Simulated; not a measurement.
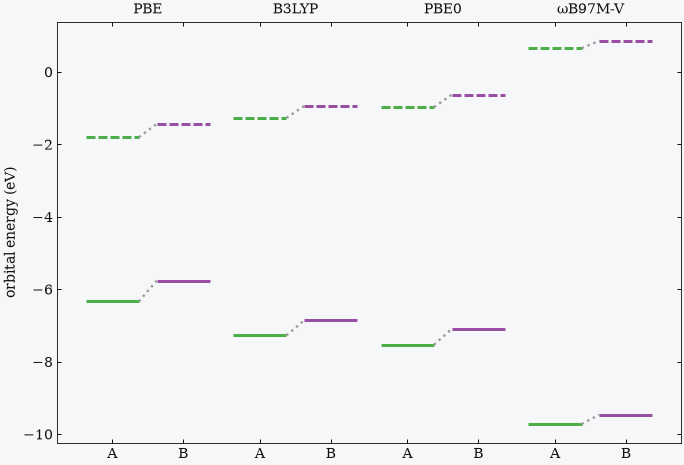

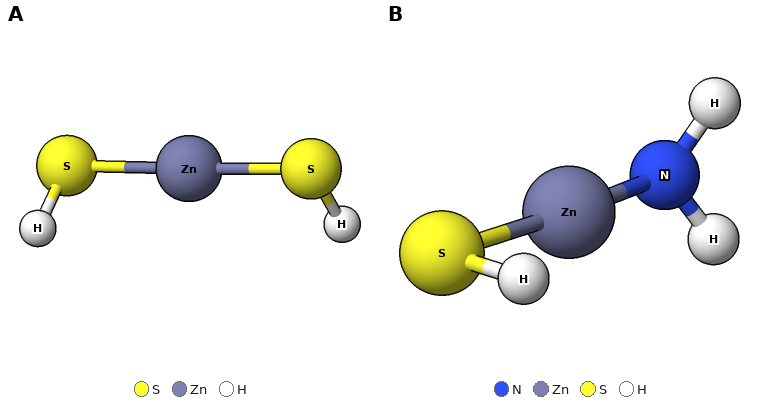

One change: A, ZnH₂S₂ (SMILES [SH][Zn][SH]), becomes B, ZnNH₃S (SMILES [NH2][Zn][SH]). SH on Zn is replaced by NH₂. HOMO (solid) and LUMO (dashed) computed in def2-TZVPP at PBE0-D4/def2-TZVP geometries, both minima by their frequencies, gas phase. Empty levels above zero depend strongly on the basis.

**What does the change do to HOMO and LUMO?**

PBE: the HOMO rises by 0.57 eV, the LUMO rises by 0.36 eV, and the separation goes from 4.53 to 4.33 eV. B3LYP: the HOMO rises by 0.41 eV, the LUMO rises by 0.33 eV, and the separation goes from 6.00 to 5.92 eV. PBE0: the HOMO rises by 0.44 eV, the LUMO rises by 0.34 eV, and the separation goes from 6.56 to 6.46 eV. ωB97M-V: the HOMO rises by 0.25 eV, the LUMO rises by 0.20 eV, and the separation goes from 10.37 to 10.32 eV.

**Do the functionals agree on the effect?**

They agree on the direction for both levels; the HOMO shift lies between 0.25 and 0.57 eV and the LUMO shift between 0.20 and 0.36 eV, while the separations themselves differ by up to 6.0 eV between functionals.
